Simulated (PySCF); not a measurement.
**C4H5BCl2S (SMILES CC#CCSB(Cl)Cl): density, localisation and related maps**

Input

```
{"job": {"kind": "nmr", "xc": "PBE0", "basis": "pcSseg-1", "pop": false}, "charge": 0, "multiplicity": 1}
C     -2.377357     0.908885    -0.169298
C     -1.234569     0.031925    -0.267179
C     -0.313468    -0.733563    -0.347267
C      0.856538    -1.559309    -0.440924
S      2.393849    -0.564408    -0.819790
B      2.311314     0.597282     0.634137
Cl     3.097252     0.203739     2.107168
Cl     1.437400     2.064858     0.527801
H     -2.134117     1.761532     0.464073
H     -3.222251     0.374230     0.263831
H     -2.654570     1.269498    -1.159149
H      1.047457    -2.102270     0.485630
H      0.792522    -2.252399    -1.279033
```

Launched as:

```sh
OMP_NUM_THREADS=1 python ens_run.py task.json out
```

Geometry: GFN2-xTB.

Method: PySCF, PBE0/pcSseg-1, SCF density, gas phase, non-relativistic.

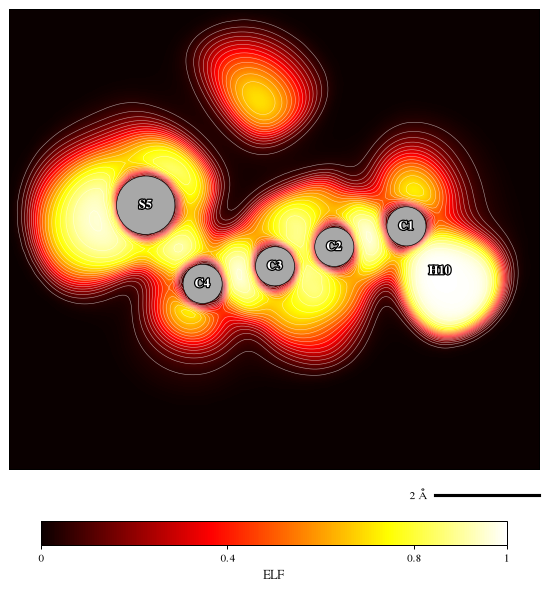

Figure 1. ELF on the plane of atoms C3, C4 and S5. Grey discs cover the atomic cores.

Q: Describe what can be read from this map.

A:
- Atoms in the plane: C, S and H.
- C–C (1.20 Å): the ELF peaks at about 0.85 between the atoms; a multiple bond.
- C–S (1.87 Å): the ELF peaks at about 0.90 between the atoms: localised, covalent bonding.
- C–H (1.09 Å): the ELF climbs to about 1 towards the hydrogen, as it does in any bond to H; a covalent bond by its length.
- The ELF also peaks beside S5, away from the bonds: lone-pair regions.

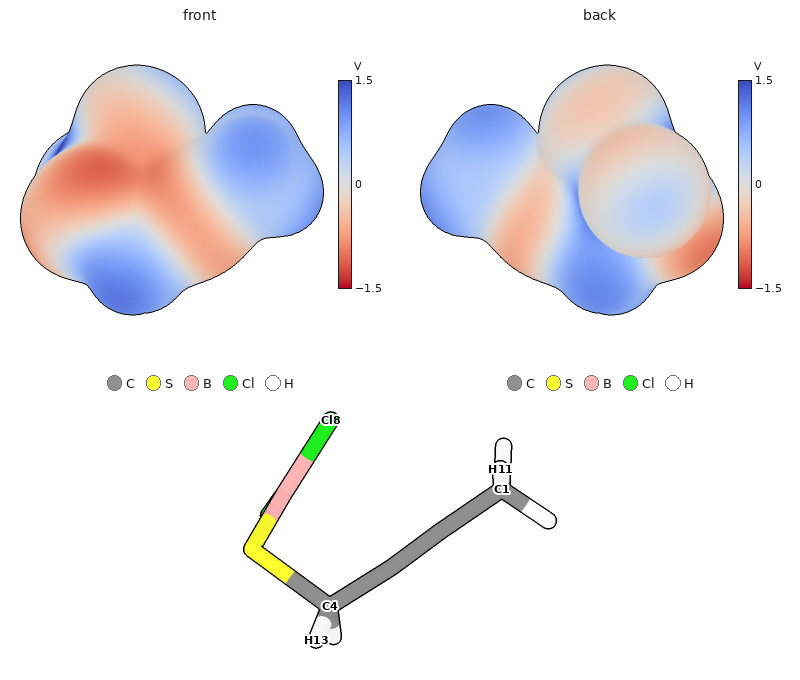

Figure 2. The molecular electrostatic potential painted on the density surface at 0.002 e/bohr³, seen from the front and from behind; the colour scale runs from red (negative) to blue (positive). The bare structure is drawn below in the same view.

Q: Where is the surface potential most negative and most positive?

A: The most negative region (about −1.1 V, or −25 kcal/mol for a unit charge) lies over S5, the most positive (about +1.4 V, or +32 kcal/mol for a unit charge) over B6. Cl7 shows a σ-hole: about +0.4 V, or +9 kcal/mol for a unit charge at the tip opposite its bond, against about −0.2 V on its flanks. Cl8 shows a σ-hole: about +0.5 V, or +12 kcal/mol for a unit charge at the tip opposite its bond, against about −0.3 V on its flanks.

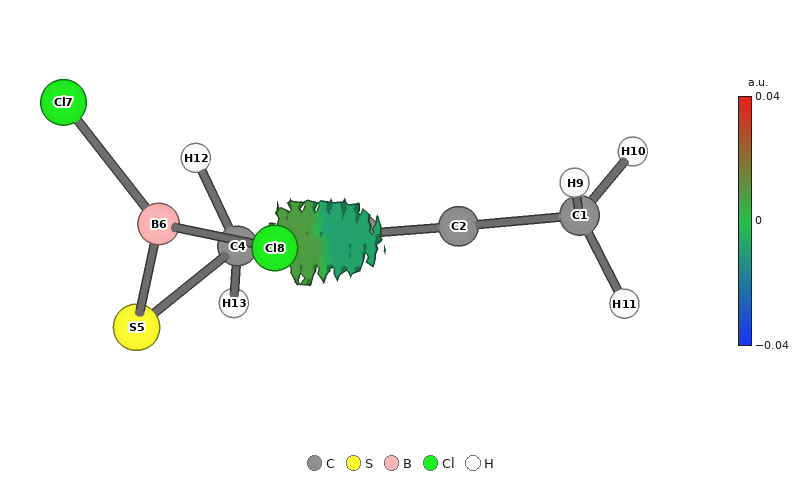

Figure 3. Non-covalent interaction (NCI) plot: the surface where the reduced density gradient is 0.4, for densities under 0.05 a.u., coloured by sign(λ₂)ρ; seen from one side.

Q: Identify the weak interactions.

A: Between C3 and C2 on one side and Cl8 and B6 on the other: a weak contact, attractive (blue-green) on one side and crowded (olive to red) on the other.

The PBE0/pcSseg-1 NMR shielding run behind this (13 atoms in its input) took 24 s (wall time) on one thread of Arm Neoverse V2, with a peak memory of 0.85 GiB. The host was shared, so the time is rough.
